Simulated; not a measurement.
**Hg3Ru: a trial structure relaxed**

Aim: relax Hg3Ru from this start, BiF3 (D0_3) type (Fm-3m, No. 225), and see where it ends.

Method: DFT PBE, scalar-relativistic, plane waves, PAW.

## (1) The starting structure

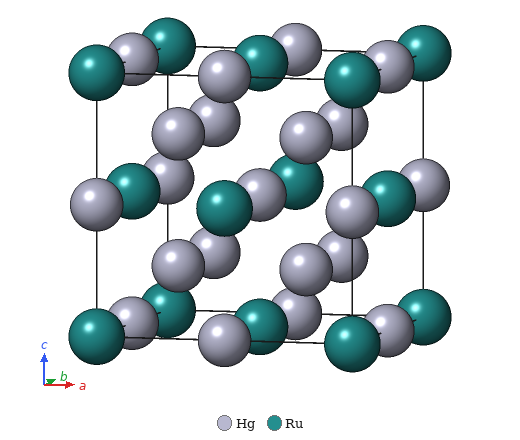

The starting structure, seen slightly off an axis (mercury light grey, ruthenium teal). Atoms on the faces are drawn again on the opposite ones. The cell drawn here is the conventional one.

Structure file:

```xyz
4
Lattice="0.0000 3.6931 3.6931 3.6931 0.0000 3.6931 3.6931 3.6931 0.0000" Properties=species:S:1:pos:R:3 pbc="T T T"
Hg    3.6931    3.6931    3.6931
Hg    1.8466    1.8466    1.8466
Hg    5.5397    5.5397    5.5397
Ru    0.0000    0.0000    0.0000
```

## (2) Quick check of gap, pressure and forces

input.yaml reads:

```yaml
crystal:
  lattice:
    - [0.0, 3.6931147886, 3.6931147886]
    - [3.6931147886, 0.0, 3.6931147886]
    - [3.6931147886, 3.6931147886, 0.0]
  atoms:
    - { symbol: Hg, position: [0.5, 0.5, 0.5] }
    - { symbol: Hg, position: [0.25, 0.25, 0.25] }
    - { symbol: Hg, position: [0.75, 0.75, 0.75] }
    - { symbol: Ru, position: [0.0, 0.0, 0.0] }
basis:
  ecutwfc: 420
kpoints:
  mp_grid: { grid: [4, 4, 4] }
hamiltonian:
  xc: pbe
scf:
  occupations: { method: gaussian, width: 0.1 }
  lower_state_search: "off"
output:
  forces: true
  stress: true
  eigenvalues: true
```

Command:

```
$ dft run input.yaml --threads 1 --pin off --max-ram 2560MiB --backend cpu --events-out ev --progress --plain --runs-dir out
```

The program printed, shortened:

```text
[...]
SCF converged after 7 iterations
Free energy (F): -47315.474128 eV
[...]
E sigma→0 (E₀):  -47315.460740 eV
Entropy (-TS):   -0.026776 eV (-6.694 meV/atom)
Fermi energy:    12.634870 eV
[...]
--- Forces (eV/Å), atoms counted from 1 ---
  atom   1  Hg     0.00000000    -0.00000000    -0.00000000
  atom   2  Hg     0.00000000     0.00000000    -0.00000000
  atom   3  Hg     0.00000000    -0.00000000    -0.00000000
  atom   4  Ru    -0.00000000     0.00000000    -0.00000000
[...]
--- Stress (GPa, compression-positive) ---
      -10.956893       0.000000      -0.000000
       -0.000000     -10.956893       0.000000
       -0.000000       0.000000     -10.956893
  P = ⅓ Tr σ = -10.9569 GPa (-109.569 kbar)
--- Band table (eV; the first three rows and the last of 8) ---
[...]
```

It took 1.8 s on 1 thread of Intel Xeon Platinum 8488C (Sapphire Rapids), shared host; peak memory 0.38 GiB.

Read-out: pressure -11.0 GPa, largest force 0.00 eV/Å, gap on this mesh none (metal). Stress or forces are large, so a loose relaxation on a coarse mesh comes first.

(Part 1 of 3 ends here.)
